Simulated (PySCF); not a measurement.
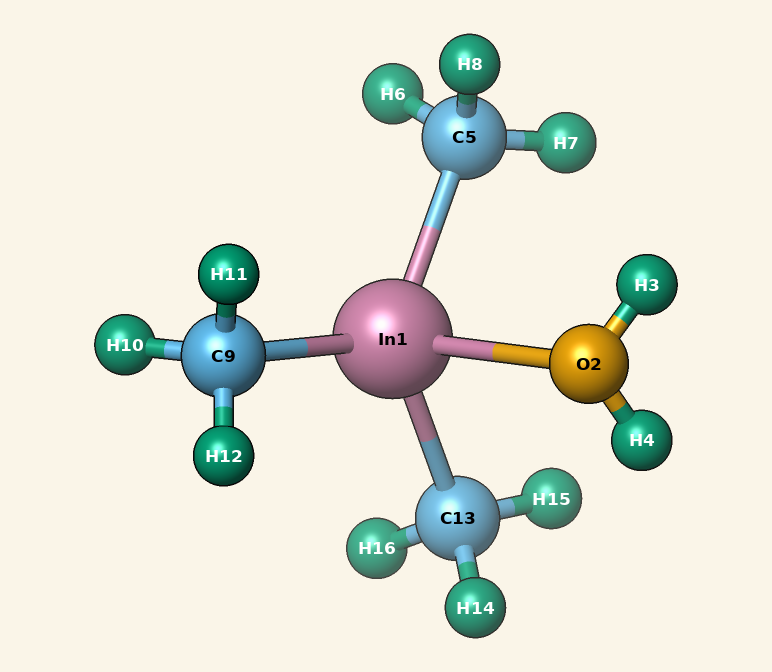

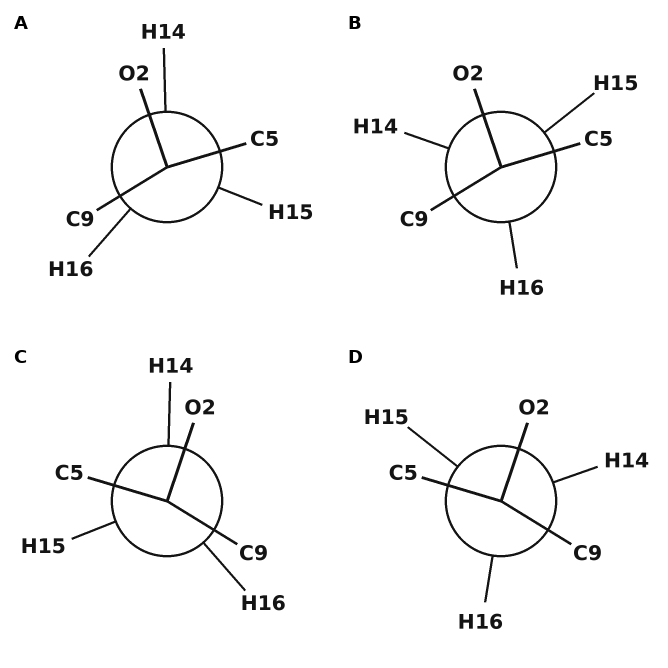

Distant atoms are faded towards the background colour. Bonds that would overlap in a projection are set slightly apart. Computed geometry: PBE0-D3(BJ)/def2-SVP optimisation. No frequency run is at hand to confirm it as a minimum.

### Which Newman projection shows the view along In1–C13, with In1 in front?

D. The torsion angle O2–In1–C13–H14 is 52°, synclinal (gauche).

Timing: the PBE0-D3(BJ)/def2-SVP geometry optimisation behind this (16 atoms in its input) took 2.7 min of wall time on one thread of Arm Neoverse V2, with a peak memory of 0.57 GiB. The host was shared, so the time is rough.
